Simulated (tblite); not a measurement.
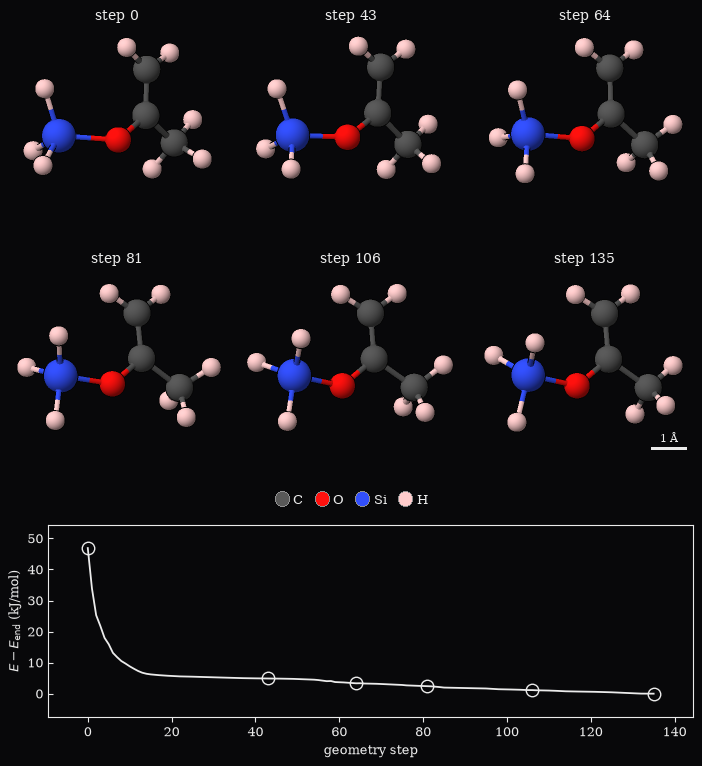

Frames of a relaxation of C$_{3}$H$_{8}$OSi, marked on the history of the run. Style: ball-and-stick. Shown at a tilt.

Theory: GFN2-xTB geometry optimisation, gas phase in tblite 0.8.0. 

What happens along the run?

An H atom moves most after the best rigid fit: 1.18 Å. By element the largest moves are H 1.18 Å, O 0.56 Å, C 0.45 Å, Si 0.17 Å. Near-neighbour distances that change, for instance: O–Si 1.716 → 1.624 Å, C–O 1.395 → 1.353 Å, C–H 1.130 → 1.089 Å, H–Si 1.491 → 1.455 Å. Bond angles that change, for instance: O–Si–H 109.2° → 98.9°, C–O–Si 125.7° → 134.3°, H–Si–H 105.3° → 113.1°. Among other motions, groups turn about C–O by about 60°. After 135 geometry steps the energy has fallen by 46.9 kJ/mol. From step 0 to 43: an H atom moves most (0.42 Å), energy −42.0 kJ/mol. From step 43 to 64: an H atom moves most (0.46 Å), energy −1.56 kJ/mol. From step 64 to 81: an H atom moves most (0.44 Å), energy −0.91 kJ/mol. From step 81 to 106: O and H atoms move most (0.25 Å), energy −1.28 kJ/mol. From step 106 to 135: an H atom moves most (0.30 Å), energy −1.15 kJ/mol.

Cost: the GFN2-xTB geometry optimisation behind this (13 atoms in its input) took 2.5 s on one thread of Intel Xeon at 2.5 GHz, with a peak memory of 0.18 GiB. The host was shared with other jobs.
